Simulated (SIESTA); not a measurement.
## A series of single points on PbHNO4

System: PbHNO4 (P1, 7 atoms in the cell).
Method: Kohn-Sham DFT of a periodic cell, PBE, PseudoDojo 0.4 standard, converted to PSML, no spin polarisation (SIESTA 5.4.2).

The 7 runs differ only in the geometry, by an even scaling of the cell at fixed fractional positions. The structure was built on a prototype by a generator; it need not be a known phase.

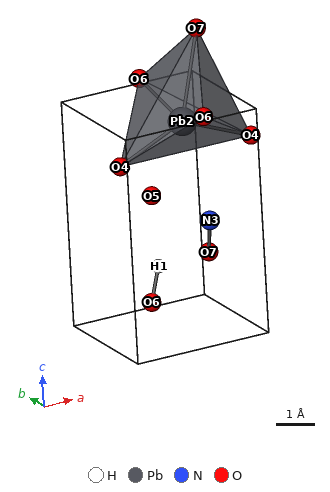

Figure 1. The structure of run 4 (polyhedral view of the cell of the calculation, seen slightly off an axis; polyhedra are completed across the faces of the cell; atoms are numbered from 1 in the order of the input).

## Input of run 4
```
SystemName                      HPbNO4
SystemLabel                     HPbNO4
NumberOfSpecies                 4
NumberOfAtoms                   7
%block ChemicalSpeciesLabel
  1   1 H
  2  82 Pb
  3   7 N
  4   8 O
%endblock ChemicalSpeciesLabel

LatticeConstant                 1.0 Ang
%block LatticeVectors
     3.8570700000     0.0017800000    -0.0365800000
     0.1735300000     4.3343600000    -0.0164700000
     0.7580300000     0.8387300000     5.8766200000
%endblock LatticeVectors
AtomicCoordinatesFormat         Fractional
%block AtomicCoordinatesAndAtomicSpecies
     0.6151100000     0.8955900000     0.1984400000  1  H
     0.6459700000     0.4465100000     0.9168500000  2  Pb
     0.7147400000     0.2381000000     0.5005800000  3  N
     0.1695800000     0.4700700000     0.7776800000  4  O
     0.6291900000     0.9704500000     0.4984500000  4  O
     0.5642400000     0.9258300000     0.0384900000  4  O
     0.7802200000     0.4225000000     0.3195100000  4  O
%endblock AtomicCoordinatesAndAtomicSpecies

%block kgrid.MonkhorstPack
    7   0   0  0.0
    0   6   0  0.0
    0   0   5  0.0
%endblock kgrid.MonkhorstPack
XC.Functional                   GGA
XC.Authors                      PBE
PAO.BasisSize                   DZP
PAO.EnergyShift                 0.003 Ry
Mesh.Cutoff                     800 Ry
OccupationFunction              FD
ElectronicTemperature           0.05 eV
MaxSCFIterations                120
SCF.MustConverge                false
SCF.Mixer.Method                Pulay
SCF.Mixer.Weight                0.25
SCF.Mixer.History               8
SCF.DM.Tolerance                5.0e-05
SCF.H.Tolerance                 1.0e-03 eV
WriteForces                     true
Charge.Mulliken                 end
Charge.Hirshfeld                end
Charge.Voronoi                  end
SaveRho                         true
SaveElectrostaticPotential      true
%block PAO.Basis
  Pb 4
  n=6 0 2
    6.167 0.000
  n=6 1 2
    8.915 0.000
  n=5 2 2
    4.155 0.000
  n=6 2 1
    8.915
%endblock PAO.Basis
Diag.ParallelOverK              true
```

Command:
```bash
mpirun -n 4 siesta HPbNO4.fdf > HPbNO4.out 2>&1
```

Lattice vectors (Å) and fractional positions of run 4:
```
   3.857070    0.001780   -0.036580
   0.173530    4.334360   -0.016470
   0.758030    0.838730    5.876620
H   0.615110  0.895590  0.198440
Pb  0.645970  0.446510  0.916850
N   0.714740  0.238100  0.500580
O   0.169580  0.470070  0.777680
O   0.629190  0.970450  0.498450
O   0.564240  0.925830  0.038490
O   0.780220  0.422500  0.319510
```

Run 5 has the same physical settings and fractional positions; its lattice vectors (Å) are:
```
   3.882614    0.001792   -0.036822
   0.174679    4.363065   -0.016579
   0.763050    0.844285    5.915539
```

## Results, with one run withheld

| run | volume per atom (Å³) | free energy per atom, from the lowest run given (meV) | pressure (GPa) | gap on the mesh (eV) |
| --- | --- | --- | --- | --- |
| 1 | 13.215 | 43.53 | 10.98 | 0.41 |
| 2 | 13.496 | 26.69 | 8.26 | 0.38 |
| 3 | 13.778 | 14.35 | 5.85 | 0.36 |
| 4 | 14.059 | 6.04 | 3.66 | 0.34 |
| 5 | 14.340 | ? | ? | ? |
| 6 | 14.621 | 0.00 | −0.09 | 0.30 |
| 7 | 14.902 | 1.58 | −1.67 | 0.29 |

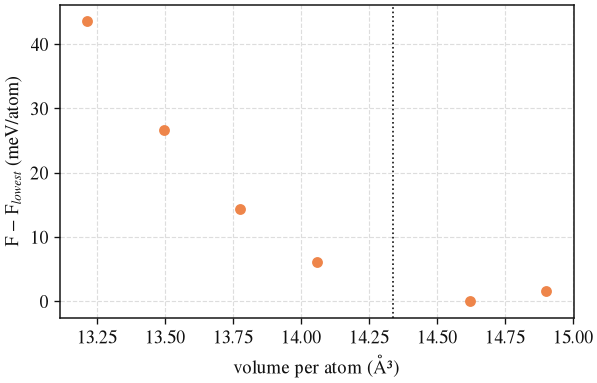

Figure 2. Free energy per atom of the runs given; the dotted line marks run 5.

Estimate the energy of run 5 from the others.

A cubic polynomial in V^(−2/3) (the Birch–Murnaghan form), fitted to the 6 runs given, misses them by at most 0.02 meV per atom. With x = V^(−2/3) − 0.17223 Å⁻², it reads F = 7.7116 + 3167.6 x + 3.27e+05 x² + 3.42e+05 x³ (meV per atom). At run 5 it gives 1.39 meV per atom, and the run itself gives 1.37. The slope of the fit gives a pressure −dF/dV of 1.69 GPa there, and the run prints 1.69 GPa. The fit has its minimum at 14.607 Å³ per atom, where V d²F/dV² gives 87.9 GPa. Cell shape and fractional positions are held, so this is the stiffness under even scaling; the relaxed bulk modulus wasn't computed and can be far lower in a crystal of layers, chains or molecules like this one. The gap on the mesh goes, without turning, from 0.41 eV in run 1 to 0.29 eV in run 7; run 5 has 0.32 eV. These are gaps of this functional on this mesh, which can miss the band edges; they aren't the measured gap.

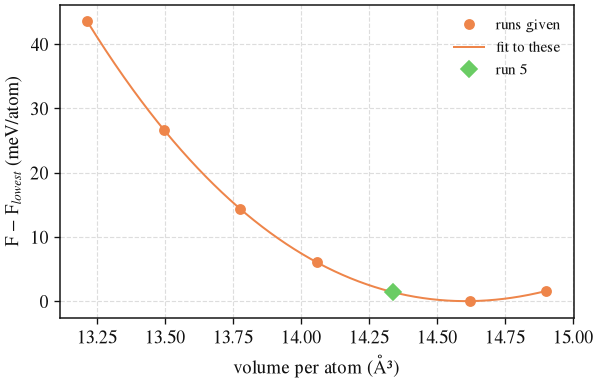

Figure 3. The fit and the withheld run.

## Some lines of the output (run 5)
```
[...]
outcell: Cell volume (Ang**3)        :    100.3795
stepf: Fermi-Dirac step function
siesta: Etot    =     -3998.913174
siesta: FreeEng =     -3998.916040
        iscf     Eharris(eV)        E_KS(eV)     FreeEng(eV)     dDmax    Ef(eV) dHmax(eV)
siesta: E_KS(eV) =            -4006.1470
siesta: E_KS - E_eggbox =     -4006.1470
siesta: Etot    =     -4006.146959
siesta: FreeEng =     -4006.148436
siesta:         Fermi =      -6.471600
siesta: Cell volume =        100.379452 Ang**3
    Orbital volume contribution        =           3.509419 eV
```

Notes: Points of doubt noted for this run: mulliken charges of long orbitals. Spin–orbit coupling is left out, which matters for Pb. With a small basis of atomic orbitals these values can differ much from converged plane-wave results.

Timing: 7 timed runs behind this (PBE single point; inputs of 7 atoms) took 49 to 61 s of wall time each (median 56 s), on 4 MPI ranks of Arm Neoverse N1. The hosts were shared with other jobs, which can slow a run.
